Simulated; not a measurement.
## Single-point calculation of SiH2O3

The run: single-point calculation of SiH2O3. Method and program: r2SCAN/def2-SVP, RKS.

The geometry was optimised with wB97X-V/def2-SVP.

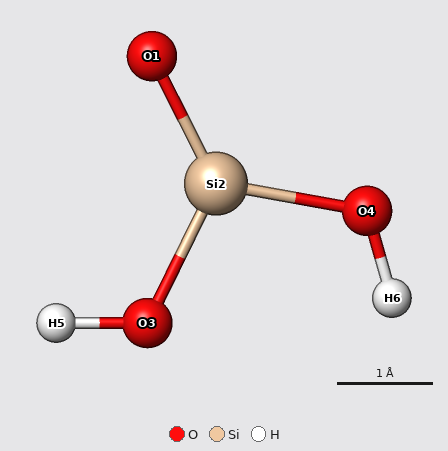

Fig. 1: The structure as given in the input (ball-and-stick view, seen on its broad side; atoms are numbered from 1 in the order of the input). Bond lengths as drawn: H–O 0.96 to 0.97 Å and O–Si 1.52 to 1.64 Å.

### Input file
```yaml
crystal:
  periodic: [false, false, false]
  atoms:
    - {symbol: O, position_ang: [-1.579318, 0.167202, 1.305932]}
    - {symbol: Si, position_ang: [-0.418118, 0.496954, 0.382970]}
    - {symbol: O, position_ang: [1.181159, 0.423876, 0.736456]}
    - {symbol: O, position_ang: [-0.494512, 0.997191, -1.164972]}
    - {symbol: H, position_ang: [1.396219, 0.137817, 1.633603]}
    - {symbol: H, position_ang: [0.345769, 1.161361, -1.609990]}
basis:
  gaussian: {orbitals: def2-SVP}
hamiltonian: {xc: {name: r2SCAN}}
```

Launch command:
```bash
dft run in.yaml --threads 1 --pin off --max-ram 3480MiB --events-out events.jsonl --progress --plain --runs-dir runs
```

### Log
```
Functional definition: r2SCAN
  name "r2SCAN"
  parameter k0 = 0.174
  parameter k1 = 0.065
  parameter a1 = 4.9479
  exchange = r2scan_x(k0 = k0, k1 = k1, a1 = a1)
  correlation = r2scan_c
741 factors; their error is unknown
mean field evaluation 1: about -14029.1039 eV, gradient 8.7e1 eV
mean field evaluation 2: about -13964.5247 eV, gradient 1.8e2 eV
mean field evaluation 4: about -14042.4813 eV, gradient 8.9e0 eV
mean field evaluation 8: about -14042.6301 eV, gradient 1.3e-1 eV
mean field evaluation 16: about -14042.5942 eV, gradient 3.7e-5 eV
mean field -14042.59418581 eV, -516.0558179163 hartree, gradient 3.7e-5 eV, S^2 0.000000; 0 other end points of the search recorded, 0 dependent functions left out
reference -14042.59419299 eV, -516.0558181801 hartree; 20, 20 occupied and 50, 50 virtual orbitals, 741 factors
Total energy: -14042.59419299 eV, -516.0558181801 hartree
```

### Key numbers

| quantity | value |
| --- | --- |
| outcome | converged |
| total energy | −516.055818 hartree |
| basis functions | 70 |
| SCF solution under orbital rotations | stable |
| hardware | 1 thread of Arm Neoverse V2, 24 GiB of memory available, shared host |
| wall time | 2.2 s |
| peak memory | 0.1 GiB |
